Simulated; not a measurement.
**Geometry relaxation, with input and output: CH5AlClNS (part 2 of 2)**

CH5AlClNS; UKS PBE-D4/STO-3G. It belongs to a series of runs on one base structure; here: end point B relaxed.

Geometry of the input (Å):
```
C  -0.7181  1.0282  1.3295
S  -1.2532  1.0468  -0.4364
Al 0.5865  -0.0438  -1.1439
N  0.7231  -1.9442  -1.1600
Cl 2.4197  1.0910  -1.7321
H  0.1854  1.6453  1.4445
H  -1.5321  1.5851  1.9069
H  -0.6147  0.0533  1.6913
H  -0.6655  -0.5317  -1.8962
H  0.4190  -2.2704  -0.1652
```

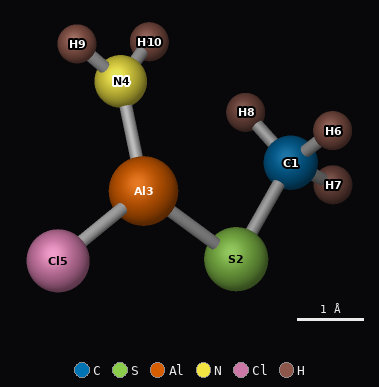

*The geometry at step 18 of the log (ball-and-stick view, seen at a tilt; atoms are numbered from 1 in the order of the input).*

Trajectory as extended XYZ, continued
```
10
Properties=species:S:1:pos:R:3:forces:R:3 step=8 energy=-32180.73471
C    -0.7097    1.0914    1.4006    0.0048  -0.1262   0.1409
S    -1.0628    1.3508   -0.3804    0.1335   0.1502   0.0548
Al    0.6011    0.1937   -1.0572   -0.0005  -0.0121  -0.0357
N     0.6122   -1.6410   -1.1981   -0.1321   0.2888   0.1509
Cl    2.2378    1.1425   -1.9454    0.0092   0.0357  -0.0163
H     0.2290    1.5818    1.7323   -0.0284   0.0054   0.0010
H    -1.5322    1.5440    1.9838   -0.0298   0.0052   0.0244
H    -0.6526    0.0206    1.6957   -0.0275   0.0721  -0.0232
H    -0.1266   -1.6541   -1.9813    0.0063  -0.4855  -0.4354
H    -0.0462   -1.9700   -0.4116    0.0645   0.0663   0.1387
10
Properties=species:S:1:pos:R:3:forces:R:3 step=9 energy=-32180.83025
C    -0.7063    1.0927    1.4170    0.0615  -0.1414   0.1232
S    -1.0424    1.4034   -0.3621    0.0032   0.2440   0.2126
Al    0.5713    0.2239   -1.0900    0.0019  -0.3547  -0.2327
N     0.5933   -1.6127   -1.1619   -0.6928   0.0742  -0.3405
Cl    2.2216    1.1530   -1.9747   -0.0013   0.0204  -0.0576
H     0.2369    1.5641    1.7690   -0.0742  -0.0317  -0.0430
H    -1.5262    1.5391    2.0095   -0.0322  -0.0011  -0.0189
H    -0.6631    0.0127    1.6838   -0.0246   0.1111  -0.0380
H    -0.0216   -1.8012   -2.0542    0.6374  -0.0164   0.7507
H    -0.1134   -1.9153   -0.3979    0.1210   0.0954  -0.3558
10
Properties=species:S:1:pos:R:3:forces:R:3 step=10 energy=-32180.89021
C    -0.7010    1.0697    1.4094    0.0334  -0.1794   0.0739
S    -1.0125    1.4525   -0.3606    0.0280   0.2651   0.1889
Al    0.5656    0.2513   -1.1305   -0.0281  -0.3404  -0.0434
N     0.5793   -1.5822   -1.0999   -0.6291   0.0783  -0.2266
Cl    2.2167    1.1579   -2.0344   -0.0089  -0.0064  -0.1127
H     0.2343    1.5293    1.7955   -0.0569  -0.0360  -0.0579
H    -1.5321    1.4903    2.0049   -0.0399  -0.0020  -0.0041
H    -0.6596   -0.0207    1.6312   -0.0162   0.1256  -0.0246
H     0.0328   -1.8395   -2.0073    0.5367  -0.0213   0.4929
H    -0.1736   -1.8490   -0.3697    0.1810   0.1164  -0.2864
10
Properties=species:S:1:pos:R:3:forces:R:3 step=11 energy=-32180.93315
C    -0.7013    1.0743    1.4219    0.0017  -0.1394   0.0941
S    -1.0010    1.5037   -0.3425    0.0547   0.2090   0.3685
Al    0.5571    0.2915   -1.1199   -0.0191  -1.1926  -0.5891
N     0.5368   -1.5496   -1.1082   -0.6436   0.6082   0.7251
Cl    2.2030    1.1623   -2.0731   -0.0267  -0.0045  -0.0607
H     0.2387    1.5133    1.8205   -0.0479  -0.0415  -0.0688
H    -1.5257    1.4939    2.0282   -0.0431  -0.0197  -0.0276
H    -0.6738   -0.0221    1.6200   -0.0277   0.1665  -0.0404
H     0.1570   -1.9904   -2.0068    0.3426   0.3373   0.1522
H    -0.2408   -1.8173   -0.4018    0.4092   0.0767  -0.5533
10
Properties=species:S:1:pos:R:3:forces:R:3 step=12 energy=-32181.04710
C    -0.7079    1.0527    1.4334   -0.0071  -0.1524  -0.0615
S    -0.9410    1.6194   -0.3114    0.2331  -0.0272   0.3999
Al    0.5268    0.3262   -1.1492    0.0704  -0.9234  -0.3338
N     0.5522   -1.5023   -1.0057   -1.1842   0.1271  -0.1727
Cl    2.1493    1.0749   -2.2416   -0.0863   0.0663  -0.0744
H     0.2219    1.4617    1.8883   -0.1073  -0.0921  -0.0837
H    -1.5537    1.4365    2.0348   -0.0158  -0.0234  -0.0155
H    -0.6918   -0.0583    1.5555   -0.0166   0.3113  -0.0689
H     0.3156   -1.9867   -1.9598    0.4368   0.6394   1.0549
H    -0.3212   -1.7644   -0.4059    0.6770   0.0743  -0.6444
10
Properties=species:S:1:pos:R:3:forces:R:3 step=13 energy=-32181.13131
C    -0.7151    1.0350    1.4419    0.1156  -0.1288  -0.2140
S    -0.8004    1.7095   -0.2871    0.2638  -0.2776   0.4998
Al    0.5552    0.3209   -1.1768   -0.0807  -0.4360  -0.0660
N     0.5492   -1.4924   -0.9123   -1.2301  -0.1815  -0.8139
Cl    2.0633    1.1149   -2.4108   -0.1648  -0.1867   0.0120
H     0.2050    1.3839    1.9692   -0.2311  -0.1325  -0.1234
H    -1.5838    1.4165    2.0130    0.0166   0.0007  -0.0560
H    -0.7434   -0.0820    1.4996    0.0035   0.3691  -0.0668
H     0.4192   -2.0127   -1.8812    0.3626   0.7778   1.3887
H    -0.3991   -1.7339   -0.4171    0.9445   0.1955  -0.5605
10
Properties=species:S:1:pos:R:3:forces:R:3 step=14 energy=-32181.27680
C    -0.7261    0.9842    1.4184    0.2664  -0.1511  -0.1723
S    -0.6467    1.8103   -0.2337    0.1483  -0.1453   0.2451
Al    0.5737    0.3624   -1.2012    0.0047  -0.4117   0.0453
N     0.5215   -1.4185   -0.8420   -0.2717   0.7320  -0.3551
Cl    1.9890    1.0714   -2.5871   -0.1734  -0.1857   0.0385
H     0.1771    1.2345    2.0249   -0.2687  -0.1462  -0.0857
H    -1.6111    1.3552    1.9694   -0.0041  -0.0121  -0.0393
H    -0.8011   -0.1285    1.3508   -0.0258   0.3477   0.1004
H     0.4641   -1.9940   -1.7485   -0.0265   0.2078   0.7017
H    -0.3903   -1.6173   -0.3127    0.3510  -0.2352  -0.4786
10
Properties=species:S:1:pos:R:3:forces:R:3 step=15 energy=-32181.38856
C    -0.7296    0.9803    1.4337    0.2478  -0.1376   0.0042
S    -0.5482    1.8828   -0.1645    0.0771  -0.0949   0.1238
Al    0.5450    0.4004   -1.2098    0.1950  -0.4775  -0.0781
N     0.4978   -1.3533   -0.8239   -0.0074   0.3164  -0.7212
Cl    1.9070    0.9781   -2.7061   -0.1656  -0.0555   0.0857
H     0.1572    1.1491    2.0902   -0.2453  -0.0888  -0.1349
H    -1.6152    1.3745    1.9654   -0.0283   0.0125   0.0081
H    -0.8632   -0.1205    1.3222   -0.0058   0.2685   0.0145
H     0.6346   -2.0121   -1.6636   -0.0892   0.5351   0.7329
H    -0.4354   -1.6196   -0.4052    0.0217  -0.2783  -0.0351
10
Properties=species:S:1:pos:R:3:forces:R:3 step=16 energy=-32181.44205
C    -0.7434    0.9700    1.4329    0.4035  -0.1684   0.1086
S    -0.3935    1.9590   -0.0975    0.0787  -0.4833   0.2007
Al    0.5537    0.4166   -1.2094    0.2028   0.1016  -0.1978
N     0.5057   -1.3073   -0.8033   -0.5070   0.3378   0.1551
Cl    1.7879    0.9277   -2.8504   -0.2380  -0.0804   0.2972
H     0.1216    1.0110    2.1541   -0.5200  -0.0422  -0.4240
H    -1.6224    1.4133    1.9386    0.0291   0.0256   0.0286
H    -0.9780   -0.1096    1.2492    0.1068   0.4666  -0.0116
H     0.7316   -1.9755   -1.5783    0.1170  -0.1348  -0.1336
H    -0.4131   -1.6455   -0.3973    0.3272  -0.0225  -0.0232
10
Properties=species:S:1:pos:R:3:forces:R:3 step=17 energy=-32181.48875
C    -0.7619    0.9494    1.4208   -0.3410   0.0762  -0.1421
S    -0.3173    1.9256   -0.0726   -0.1180   0.4368   0.1549
Al    0.5641    0.4410   -1.2714   -0.0678  -0.0853   0.3175
N     0.4782   -1.2378   -0.8259    0.0633  -0.5825  -0.4439
Cl    1.7394    0.9604   -2.9164    0.0252  -0.0073  -0.0951
H     0.0893    0.8229    2.1105    0.2010  -0.0396   0.0980
H    -1.5598    1.4922    1.9765    0.2110  -0.0752  -0.1759
H    -1.1580   -0.0550    1.1812   -0.0343  -0.0553   0.0193
H     0.7724   -1.9849   -1.5054    0.0690   0.1692   0.1324
H    -0.2963   -1.6540   -0.2589   -0.0084   0.1630   0.1349
10
Properties=species:S:1:pos:R:3:forces:R:3 step=18 energy=-32181.51059
C    -0.7941    0.9298    1.3768    0.6536   0.0997  -0.0618
S    -0.2670    1.9992   -0.0283    0.0471  -0.2653  -0.0440
Al    0.6457    0.4685   -1.1794   -0.1992   0.1296  -0.2129
N     0.4152   -1.2221   -0.8875   -0.1559  -0.2536   0.2582
Cl    1.6177    0.9628   -2.9706    0.0779  -0.0050   0.0981
H     0.0741    0.6491    2.0127   -0.1514   0.0725   0.0365
H    -1.4921    1.5131    1.9964   -0.1858  -0.0326   0.1336
H    -1.2773   -0.0130    1.0685   -0.2890  -0.0098  -0.0613
H     0.8480   -2.0217   -1.4029   -0.0321   0.2021  -0.0345
H    -0.2201   -1.6060   -0.1475    0.2350   0.0624  -0.1119
10
Properties=species:S:1:pos:R:3:forces:R:3 step=19 energy=-32181.51657
C    -0.7774    0.9568    1.3893   -0.6703  -0.0009   0.1183
S    -0.2513    2.0131   -0.0249    0.0571  -0.3268   0.1075
Al    0.5465    0.4495   -1.2051    0.1504  -0.1465  -0.1009
N     0.4649   -1.2579   -0.8829   -0.0633  -0.3230  -0.0474
Cl    1.6290    0.9408   -2.9312   -0.0109   0.0122  -0.0213
H     0.0552    0.6396    2.0598   -0.1441  -0.0582  -0.3004
H    -1.4730    1.5626    2.0058    0.1736   0.0467   0.0488
H    -1.3864    0.0667    1.0836    0.5095   0.2051   0.0802
H     0.8628   -2.0013   -1.5213   -0.2811   0.4724   0.4190
H    -0.1203   -1.7103   -0.1347    0.2789   0.1189  -0.3037
10
Properties=species:S:1:pos:R:3:forces:R:3 step=20 energy=-32181.54910
C    -0.8145    0.9605    1.3954    0.2028  -0.1902  -0.0089
S    -0.2577    1.9858   -0.0304   -0.0576  -0.0769   0.0725
Al    0.5739    0.4448   -1.2195    0.0480   0.0741  -0.0177
N     0.4817   -1.2501   -0.8774   -0.1403   0.1203   0.1373
Cl    1.6438    0.9413   -2.9536   -0.0420   0.0027   0.0385
H     0.0422    0.6048    2.0134   -0.1792   0.0682  -0.0885
H    -1.4587    1.5815    2.0485    0.0432  -0.0166  -0.0770
H    -1.4029    0.0659    1.0948    0.0166   0.1552   0.0264
H     0.8350   -1.9937   -1.5119    0.0588  -0.1123  -0.0677
H    -0.0928   -1.6811   -0.1210    0.0498  -0.0246  -0.0150
10
Properties=species:S:1:pos:R:3:forces:R:3 step=21 energy=-32181.55848
C    -0.8239    0.9533    1.3810   -0.0013  -0.0235  -0.0373
S    -0.2226    1.9983   -0.0049    0.0208  -0.0207  -0.0227
Al    0.5817    0.4553   -1.2070   -0.0536   0.0056   0.0770
N     0.4486   -1.2395   -0.8814    0.0627  -0.0147  -0.0646
Cl    1.5950    0.9225   -2.9769    0.0166   0.0336  -0.0359
H     0.0017    0.5088    1.9724    0.0025  -0.0123   0.0012
H    -1.4085    1.5972    2.0639   -0.0023  -0.0018   0.0086
H    -1.4897    0.1304    1.0513   -0.0058   0.0208   0.0098
H     0.8704   -1.9680   -1.4968   -0.0229  -0.0246   0.0230
H    -0.0026   -1.6986   -0.0631   -0.0168   0.0377   0.0408
10
Properties=species:S:1:pos:R:3:forces:R:3 step=22 energy=-32181.56117
C    -0.8307    0.9466    1.3711    0.0163  -0.0150  -0.0301
S    -0.2097    1.9957   -0.0027    0.0193  -0.0266  -0.0146
Al    0.5868    0.4545   -1.2125   -0.0092   0.0005   0.0402
N     0.4695   -1.2392   -0.8708   -0.0211   0.0966   0.0285
Cl    1.5874    0.9464   -2.9836   -0.0046   0.0075  -0.0344
H    -0.0138    0.4716    1.9504    0.0032  -0.0163   0.0073
H    -1.3936    1.5946    2.0677   -0.0070   0.0124   0.0142
H    -1.5205    0.1475    1.0341   -0.0135   0.0004  -0.0040
H     0.8282   -1.9911   -1.4944    0.0494  -0.0496  -0.0332
H     0.0466   -1.6668   -0.0211   -0.0328  -0.0100   0.0261
10
Properties=species:S:1:pos:R:3:forces:R:3 step=23 energy=-32181.56414
C    -0.8348    0.9394    1.3620    0.0044  -0.0027  -0.0092
S    -0.1932    1.9974    0.0043   -0.0086   0.0069   0.0138
Al    0.5883    0.4592   -1.2147    0.0035  -0.0051  -0.0010
N     0.4829   -1.2304   -0.8542    0.0023   0.0062  -0.0008
Cl    1.5579    0.9467   -3.0050    0.0019  -0.0008  -0.0084
H    -0.0314    0.4133    1.9159    0.0017  -0.0102  -0.0051
H    -1.3578    1.5924    2.0851   -0.0003   0.0066   0.0030
H    -1.5655    0.1811    1.0160   -0.0038   0.0006  -0.0020
H     0.8645   -1.9879   -1.4599    0.0005  -0.0018   0.0020
H     0.0392   -1.6515   -0.0111   -0.0015   0.0004   0.0076
10
Properties=species:S:1:pos:R:3:forces:R:3 step=24 energy=-32181.56391 accepted=F
C    -0.8434    0.9300    1.3474   -0.0490  -0.0684   0.0808
S    -0.1768    2.0033    0.0139   -0.0003  -0.0103   0.0037
Al    0.5901    0.4662   -1.2151    0.0137   0.0079  -0.0264
N     0.4930   -1.2198   -0.8373   -0.0122  -0.0716   0.0526
Cl    1.5303    0.9449   -3.0241   -0.0028  -0.0057   0.0070
H    -0.0571    0.3350    1.8635   -0.1181   0.0821  -0.0723
H    -1.3115    1.5884    2.1070    0.0398  -0.0898  -0.0559
H    -1.6284    0.2273    0.9889    0.1147   0.0952   0.0635
H     0.8776   -1.9849   -1.4326   -0.0117   0.0259   0.0104
H     0.0764   -1.6308    0.0267    0.0257   0.0346  -0.0636
10
Properties=species:S:1:pos:R:3:forces:R:3 step=25 energy=-32181.56482
C    -0.8384    0.9338    1.3550    0.0013   0.0001   0.0039
S    -0.1894    1.9999    0.0071   -0.0050   0.0028   0.0082
Al    0.5902    0.4639   -1.2163    0.0029  -0.0070  -0.0090
N     0.4931   -1.2233   -0.8423    0.0023  -0.0009  -0.0075
Cl    1.5473    0.9445   -3.0157   -0.0015  -0.0007   0.0051
H    -0.0418    0.3763    1.8879   -0.0041   0.0007  -0.0062
H    -1.3348    1.5867    2.0972    0.0060  -0.0020  -0.0042
H    -1.5933    0.2010    1.0054   -0.0010   0.0031  -0.0022
H     0.8700   -1.9868   -1.4436   -0.0032   0.0090   0.0065
H     0.0471   -1.6366    0.0037    0.0022  -0.0051   0.0054
10
Properties=species:S:1:pos:R:3:forces:R:3 step=26 energy=-32181.56494
C    -0.8438    0.9314    1.3487   -0.0144  -0.0234   0.0279
S    -0.1847    2.0027    0.0100   -0.0028  -0.0066  -0.0027
Al    0.5862    0.4654   -1.2178    0.0106   0.0037  -0.0002
N     0.4989   -1.2202   -0.8349   -0.0144  -0.0018   0.0279
Cl    1.5363    0.9434   -3.0214   -0.0031  -0.0020   0.0018
H    -0.0559    0.3378    1.8576   -0.0380   0.0260  -0.0209
H    -1.3069    1.5860    2.1119    0.0144  -0.0288  -0.0232
H    -1.6281    0.2293    0.9965    0.0346   0.0315   0.0216
H     0.8823   -1.9838   -1.4312    0.0040  -0.0107  -0.0123
H     0.0658   -1.6323    0.0190    0.0093   0.0121  -0.0199
10
Properties=species:S:1:pos:R:3:forces:R:3 step=27 energy=-32181.56505
C    -0.8448    0.9327    1.3509    0.0009  -0.0140   0.0079
S    -0.1871    2.0004    0.0085   -0.0022   0.0043   0.0042
Al    0.5910    0.4647   -1.2166   -0.0049  -0.0052  -0.0013
N     0.5007   -1.2215   -0.8369   -0.0010  -0.0025   0.0027
Cl    1.5380    0.9432   -3.0216    0.0002   0.0007   0.0029
H    -0.0564    0.3438    1.8624   -0.0126   0.0089  -0.0073
H    -1.3102    1.5879    2.1111    0.0063  -0.0052  -0.0095
H    -1.6262    0.2274    1.0018    0.0108   0.0102   0.0025
H     0.8790   -1.9853   -1.4367    0.0007   0.0019   0.0010
H     0.0661   -1.6338    0.0156    0.0020   0.0010  -0.0032
```

Key numbers

| quantity | value |
| --- | --- |
| outcome | converged |
| total energy | −32181.5651 eV |
| mean-field energy | −32181.3086 eV |
| largest force (length of the vector) at the end | 0.017 eV/Å |
| hardware | 1 thread of Arm Neoverse V1, 24 GiB of memory available, shared host |
| wall time | 2.1 min |
| peak memory | 0.2 GiB |
